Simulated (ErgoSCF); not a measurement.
# HSE(Ergo)/3-21G run of SnH4 (SMILES [H][Sn]([H])([H])[H])

What is the energy change on altering one bond length of SnH4 at HSE(Ergo)/3-21G? 

The results are computed with ErgoSCF 3.8.

4 further runs of the same task are left out: 1 that didn't finish, 3 set aside as unsound or not needed.

### Step 1. The molecule

SnH4: 5 atoms, total charge 0, spin state singlet. As SMILES, `[H][Sn]([H])([H])[H]`. Geometry: a GFN2-xTB relaxation, a rough one for these elements and not checked as a minimum.

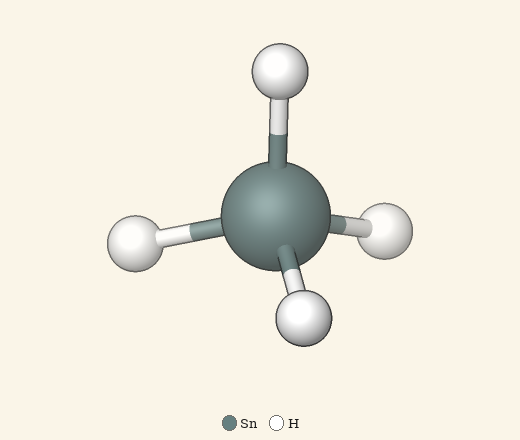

Viewed from a chosen angle; tin teal, hydrogen white.

### Step 2. A single-point energy at HSE(Ergo)/3-21G

The input, ergo.in:

```
# single point, H4Sn
set_nthreads(1)
molecule_inline
Sn  -0.00187083  -0.00043464  -0.00090707
H    0.02265782  -0.03490324   3.09578713
H    2.91148214   0.02033345  -1.04855233
H   -1.47349505   2.53616364  -0.99615023
H   -1.45877408  -2.52115921  -1.05019640
EOF
basis = "3-21G"
tmpdir = "."
scf.output_mulliken_pop = 1
scf.max_number_of_iterations = 100
run "HSE"
```

The basis set 3-21G is read from a file made from the Basis Set Exchange's data (not shown).

Launch:

```console
ergo < ergo.in
```

What it wrote:

```text
[...]
INSC SCF_general constructor, number of basis functions: 39
[...]
INSC Energy   1 =      -5036.99374785571
[...]
INDE PURIFICATION CONVERGED after 25 iterations
[...]
INDE PURIFICATION CONVERGED after 31 iterations
[...]
INDE PURIFICATION CONVERGED after 31 iterations
[...]
INDE PURIFICATION CONVERGED after 31 iterations
[...]
INDE E(LUMO) - E(HOMO) <=          0.39433675827 =         10.73044989157 eV
[...]
INSC Energy  10 =      -6001.25332856906  ( diff     -0.000000000009095 )
[...]
RESC CONVERGED after  10 iterations.
RESC FINAL ENERGY:      -6001.25332856906
[...]
INSC SCF: dipole_moment_x [atomic units] =      -0.00243303
INSC SCF: dipole_moment_y [atomic units] =      -0.00078563
INSC SCF: dipole_moment_z [atomic units] =      -0.00131153
[...]
```

Run time: 4.8 s. Hardware: 1 thread of Arm Neoverse V1, shared host; peak memory 0.26 GiB.

### Step 3. The distorted shape at the same level

The input, job.ego:

```
# H4Sn, HSE
set_nthreads(1)
molecule_inline
Sn    -0.00677656     0.00645908    -0.62020244
H      0.02265782    -0.03490324     3.09578713
H      2.90657641     0.02722717    -1.66784771
H     -1.47840078     2.54305736    -1.61544561
H     -1.46367981    -2.51426549    -1.66949177
EOF
scf.output_mulliken_pop = 1
basis = "3-21G"
charge = 0
scf.max_number_of_iterations = 100
tmpdir = "."
run "HSE"
```

The basis set 3-21G is read from a file made from the Basis Set Exchange's data (not shown).

Launch:

```console
ergo job.ego
```

What it wrote:

```text
[...]
INSC SCF_general constructor, number of basis functions: 39
[...]
INSC Energy   1 =      -5035.85648642669
[...]
INDE PURIFICATION CONVERGED after 25 iterations
[...]
INDE PURIFICATION CONVERGED after 33 iterations
[...]
INDE PURIFICATION CONVERGED after 31 iterations
[...]
INDE PURIFICATION CONVERGED after 31 iterations
[...]
INDE E(LUMO) - E(HOMO) <=          0.36459443421 =          9.92112001993 eV
[...]
INSC Energy  11 =      -6001.24685917832  ( diff      0.000000000012733 )
[...]
RESC CONVERGED after  11 iterations.
RESC FINAL ENERGY:      -6001.24685917832
[...]
INSC SCF: dipole_moment_x [atomic units] =      -0.00409465
INSC SCF: dipole_moment_y [atomic units] =       0.00184978
INSC SCF: dipole_moment_z [atomic units] =      -0.24101649
[...]
```

Run time: 5.1 s. Hardware: 1 thread of Arm Neoverse V1, shared host; peak memory 0.26 GiB.

### Step 4. Outcome

Level: HSE(Ergo)/3-21G.

| quantity | value |
| --- | --- |
| first shape: total energy | -6001.25333 Eh |
| first shape: dipole moment | 0.01 D |
| distorted shape: total energy | -6001.24686 Eh |
| distorted shape: dipole moment | 0.61 D |
| energy change with the Sn1–H2 bond stretched from 1.639 to 1.967 Å | 0.176 eV |

What this shows: With the Sn1–H2 bond stretched from 1.639 to 1.967 Å the energy rises by 0.18 eV (4.1 kcal/mol). The first shape isn't relaxed at this level, so the change isn't measured from a minimum. Relativity is left out (first shape) although the molecule holds a heavy atom. Mulliken charges (distorted shape) run from -0.14 on H3 to +0.56 on Sn1. Relativity is left out (distorted shape) although the molecule holds a heavy atom.
